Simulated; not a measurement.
SiH$_{4}$OCl$_{3}$F: several calculations on one system

### Relaxation

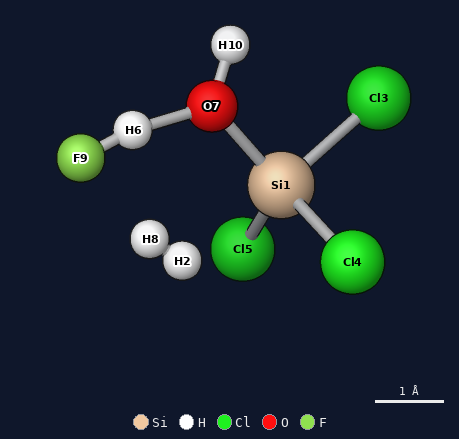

SiH$_{4}$OCl$_{3}$F (started from a transition state, displaced along its imaginary mode), before the relaxation. The picture is a ball-and-stick view, seen at a tilt.

Computed with RKS PBE0-D4/def2-TZVP.

Input
```yaml
crystal:
  periodic: [false, false, false]
  atoms:
    - {symbol: Si, position_ang: [-0.318028, -0.803272, -0.374137]}
    - {symbol: H, position_ang: [-0.567877, 0.119464, 1.340208]}
    - {symbol: Cl, position_ang: [0.030174, -1.651108, -2.200833]}
    - {symbol: Cl, position_ang: [0.229634, -2.305644, 0.899418]}
    - {symbol: Cl, position_ang: [-2.328151, -0.408216, -0.484394]}
    - {symbol: H, position_ang: [0.764352, 1.407244, 0.366143]}
    - {symbol: O, position_ang: [0.740419, 0.475425, -0.539436]}
    - {symbol: H, position_ang: [-0.313744, 0.659569, 1.350956]}
    - {symbol: F, position_ang: [0.651297, 1.958776, 1.078099]}
    - {symbol: H, position_ang: [1.111924, 0.547862, -1.436023]}
basis:
  gaussian: {orbitals: def2-TZVP}
hamiltonian: {xc: pbe0, dispersion: d4}
relax: {f_tol: 0.005, max_steps: 200}
```

Run as
```bash
dft run in.yaml --threads 8 --pin off --events-out ev --progress --plain --max-ram 19148MiB
```

### Predict the outcome.

H2 moves most after the best rigid fit: 1.37 Å. Largest moves by element: H 1.37 Å, F 0.97 Å, Cl 0.64 Å, Si 0.60 Å, O 0.32 Å. Some distances before and after: Si1–H2 1.963 → 3.813 Å, H6–O7 1.300 → 1.749 Å, H2–H8 0.597 → 0.747 Å, Si1–Cl5 2.052 → 2.008 Å. Among the angles between lasting bonds that change: Cl3–Si1–O7 97.0° → 110.0°, Cl5–Si1–O7 118.0° → 105.9°, Cl3–Si1–Cl5 101.5° → 111.0°. Among other motions, groups turn about Si1–O7 by about 70°. After 33 accepted moves (37 points after the start) the energy has fallen by 2.067 eV. The largest force component goes from 8.8 to 0.0023 eV/Å. The line search rejected the trial steps at points 16, 19, 26, 36 of the run, counted from 0.

Step by step:

| step | E − E(0), eV | largest force component, eV/Å | note |
| --- | --- | --- | --- |
| 0 | 0.0000 | 8.7908 |  |
| 1 | -1.2724 | 1.1755 |  |
| 2 | -1.5967 | 0.9244 |  |
| 3 | -1.8193 | 0.9686 |  |
| 4 | -1.9613 | 0.5285 |  |
| 5 | -2.0178 | 0.2509 |  |
| 6 | -2.0404 | 0.0771 |  |
| 7 | -2.0463 | 0.0848 |  |
| 8 | -2.0478 | 0.1294 |  |
| 9 | -2.0486 | 0.0587 |  |
| 10 | -2.0495 | 0.0951 |  |
| 11 | -2.0501 | 0.1542 |  |
| 13 | -2.0523 | 0.2723 |  |
| 14 | -2.0557 | 0.1408 |  |
| 16 | -2.0543 | 0.6129 | rejected |
| 17 | -2.0588 | 0.0255 |  |
| 19 | -2.0588 | 0.4433 | rejected |
| 20 | -2.0614 | 0.0956 |  |
| 21 | -2.0625 | 0.0787 |  |
| 23 | -2.0641 | 0.1361 |  |
| 24 | -2.0649 | 0.0442 |  |
| 26 | -2.0656 | 0.2028 | rejected |
| 27 | -2.0665 | 0.0491 |  |
| 28 | -2.0667 | 0.0783 |  |
| 30 | -2.0669 | 0.0393 |  |
| 31 | -2.0670 | 0.0090 |  |
| 33 | -2.0670 | 0.0090 |  |
| 34 | -2.0671 | 0.0057 |  |
| 36 | -2.0671 | 0.0032 | rejected |
| 37 | -2.0671 | 0.0023 |  |

Final geometry:

```xyz
10

Si   -0.3021   -1.0296   -0.9314
H    -0.3294    0.1601    2.6916
Cl   -0.1296   -1.7689   -2.8074
Cl    0.0979   -2.5141    0.3835
Cl   -2.1347   -0.2674   -0.6241
H     0.3873    1.7625    0.0079
O     0.7403    0.2128   -0.7221
H    -0.2536    0.8330    2.3758
F     0.2435    2.5737    0.4476
H     1.6803    0.0381   -0.8215
```

After the run, drawn alike:

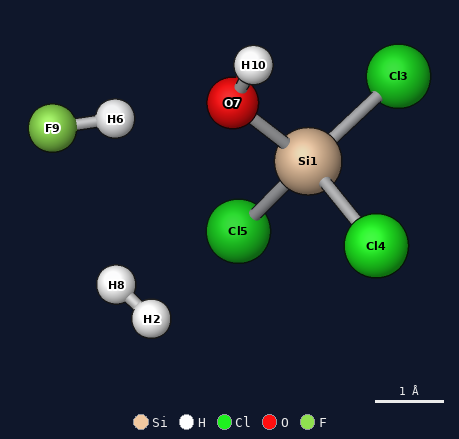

### Relaxation

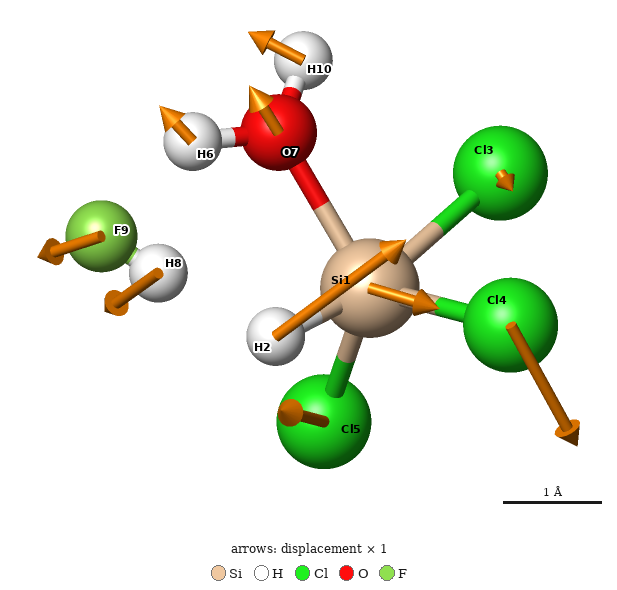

A relaxation of SiH$_{4}$OCl$_{3}$F (started from a transition state, displaced along its imaginary mode). The starting structure is drawn; orange arrows show the displacements, at their true length. The two geometries are superimposed by the best rigid fit.

Style: ball-and-stick. Shown at a tilt.

Computed with an electronic-structure code, RKS PBE0-D4/def2-TZVP.

The input:
```yaml
crystal:
  periodic: [false, false, false]
  atoms:
    - {symbol: Si, position_ang: [-0.428946, -0.764340, -0.101359]}
    - {symbol: H, position_ang: [-0.521643, -0.105102, 1.103332]}
    - {symbol: Cl, position_ang: [0.053792, -1.536113, -2.094730]}
    - {symbol: Cl, position_ang: [0.202001, -2.460765, 0.887792]}
    - {symbol: Cl, position_ang: [-2.411429, -0.427083, -0.534399]}
    - {symbol: H, position_ang: [0.812432, 1.274283, 0.015722]}
    - {symbol: O, position_ang: [0.810317, 0.518352, -0.572884]}
    - {symbol: H, position_ang: [0.027289, 1.152792, 1.371609]}
    - {symbol: F, position_ang: [0.289775, 1.796276, 1.383204]}
    - {symbol: H, position_ang: [1.166412, 0.551800, -1.458287]}
basis:
  gaussian: {orbitals: def2-TZVP}
hamiltonian: {xc: pbe0, dispersion: d4}
relax: {f_tol: 0.005, max_steps: 200}
```

Launched with:
```bash
dft run in.yaml --threads 8 --pin off --events-out ev --progress --plain --max-ram 19148MiB
```

### Describe the change and its energy.

Over 37 accepted moves (39 points after the start) the energy falls by 4.301 eV. Largest force component: 32 eV/Å at the start, 0.0035 eV/Å at the end. The line search rejected the trial steps at points 4, 24 of the run, counted from 0. The atom that moves furthest after the best rigid fit is H2 (1.79 Å). By element the largest moves are H 1.79 Å, Cl 1.60 Å, F 0.91 Å, Si 0.79 Å, O 0.60 Å. Some distances before and after: Si1–O7 1.845 → 3.004 Å, H8–F9 0.695 → 0.933 Å, Si1–Cl3 2.191 → 2.027 Å, Si1–H2 1.376 → 1.461 Å. Bonds break, among them: Si1–O7 (1.84 → 3.00 Å). Bond angles that change, for instance: H2–Si1–Cl3 168.4° → 113.8°, H2–Si1–Cl4 89.7° → 108.8°, H2–Si1–Cl5 92.3° → 111.0°. Cost: 2.1 min on 8 threads of Arm Neoverse V1, on a shared host.

### Reaction

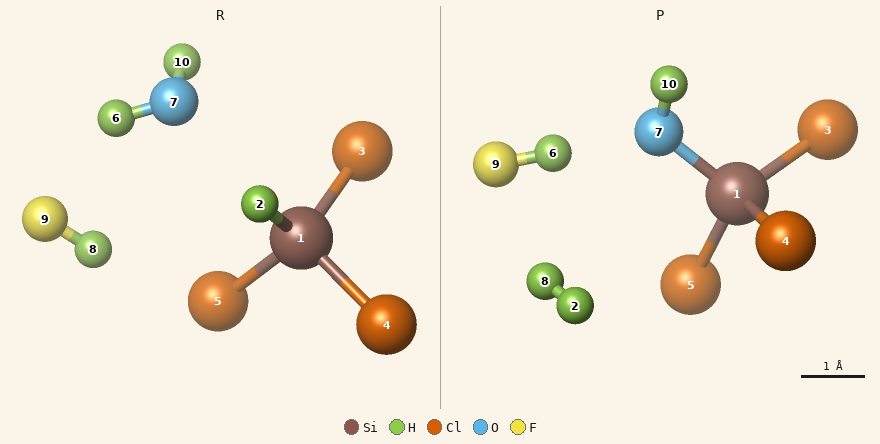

Reactant (R) and product (P) of one elementary step of SiH4OCl3F. Style: ball-and-stick. Shown at a tilt.

Stationary points at PBE0-D4/def2-TZVP, single-point energies with wB97M-V (def2-TZVPP where no basis is named). The energies are electronic, without zero-point or thermal terms, and both ends are the minima reached downhill from the saddle, with any fragments still in contact.

R:
```xyz
10

Si   -0.3564   -1.5470    0.0380
H     0.8305   -1.2246    0.8271
Cl    0.0069   -1.7294   -1.9477
Cl   -1.1205   -3.3166    0.6952
Cl   -1.8447   -0.1503    0.3378
H     1.0694    1.7017   -0.0545
O     1.2729    0.9055   -0.5593
H    -0.8499    1.7110    0.9894
F    -0.3299    2.4681    1.1509
H     1.3217    1.1816   -1.4769
```

P:
```xyz
10

Si   -0.3092   -1.0362   -0.9216
H    -0.2797    0.1672    2.6968
Cl   -0.1649   -1.7811   -2.7979
Cl    0.1310   -2.5115    0.3909
Cl   -2.1434   -0.2915   -0.5823
H     0.3693    1.7664   -0.0060
O     0.7242    0.2175   -0.7369
H    -0.2168    0.8396    2.3771
F     0.2256    2.5777    0.4334
H     1.6639    0.0520   -0.8535
```

**Predict the saddle point between them and the barrier.**

Counted by bonded pieces, R holds HF + H₂O + SiHCl₃ and P holds HF + H₂ + SiHCl₃O. From R over the saddle to P, bonds form: Si1–O7 (3.00 → 1.75 → 1.64 Å), H2–H8 (3.39 → 0.99 → 0.75 Å), H6–F9 (2.00 → 1.21 → 0.93 Å). Bonds break: Si1–H2 (1.46 → 1.67 → 3.81 Å), H6–O7 (0.96 → 1.13 → 1.75 Å), H8–F9 (0.93 → 1.16 → 2.64 Å). The saddle has one imaginary mode, 1144i cm⁻¹. With wB97M-V the barrier is 1.17 eV from R and 1.94 eV from P, and P lies 0.77 eV below R.

Saddle geometry:

```xyz
10

Si   -0.3735   -0.7838   -0.2377
H    -0.5448    0.0072    1.2218
Cl    0.0420   -1.5936   -2.1478
Cl    0.2158   -2.3832    0.8936
Cl   -2.3698   -0.4177   -0.5094
H     0.7884    1.3408    0.1909
O     0.7754    0.4969   -0.5562
H    -0.1432    0.9062    1.3613
F     0.4705    1.8775    1.2307
H     1.1392    0.5498   -1.4472
```

The saddle point in the same view, with dashed sticks for the bonds that form or break:

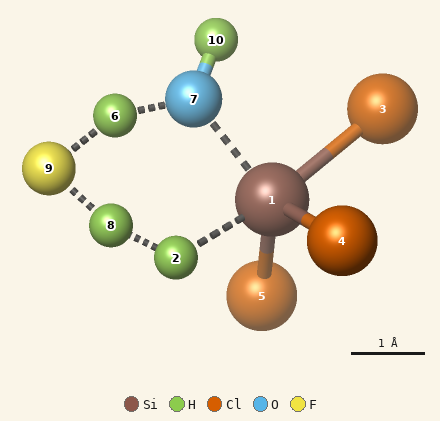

### Path

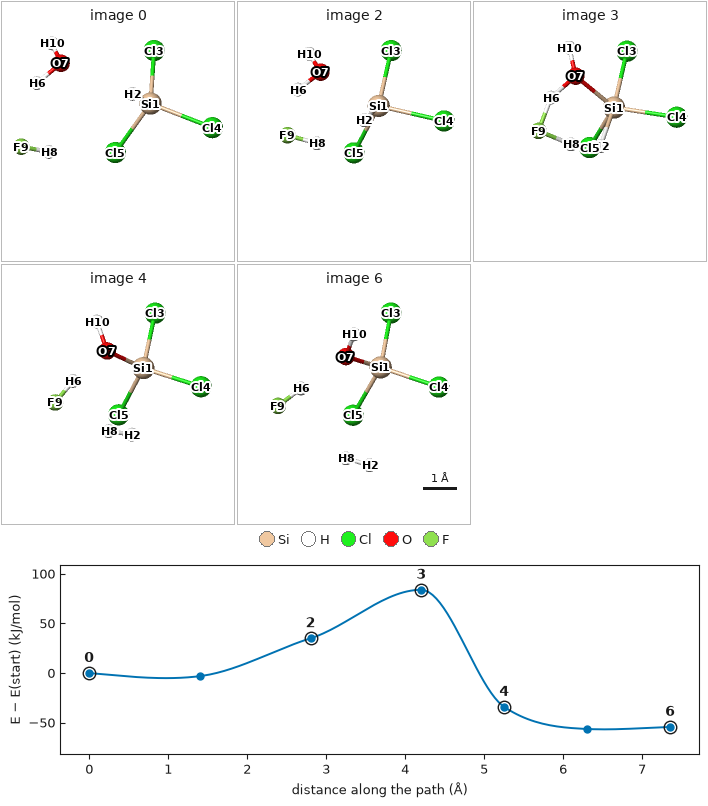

A search for the minimum-energy path of SiH4OCl3F by the nudged elastic band. Images are numbered from 0 (start) to 6 (end). The picture is a ball-and-stick view, seen face on.

These are results of RKS PBE0-D4/def2-SVP, not measurements. Set-up: 5 movable images; climbing image.

> Describe the mechanism and the energy profile.

The energy climbs by 83.8 kJ/mol to image 3 and then falls by 138.1 kJ/mol, so the end point sits at −54.3 kJ/mol. Image 5 lies below both ends, at −56.3 kJ/mol, so an end isn't at the bottom of its valley. Breaking: H6–O7 (0.96 → 1.16 at the top → 1.75 Å), H8–F9 (0.93 → 1.16 at the top → 2.64 Å), Si1–H2 (1.46 → 1.67 at the top → 3.81 Å). Forming: H2–H8 (3.39 → 0.99 at the top → 0.75 Å), H6–F9 (2.00 → 1.17 at the top → 0.93 Å), Si1–O7 (3.00 → 1.78 at the top → 1.64 Å). The band converged in 24 iterations. The largest component of the band force went from 5 to 0.029 eV/Å. The climbing image converged on the top of the path. The largest force component is 0.34 eV/Å at the start and 0.51 eV/Å at the end; unless such forces sit on atoms held in place, that end is no minimum, and the barrier measured from it can be far off.

Cost: 3 min on 8 threads of Arm Neoverse V1 (shared host).
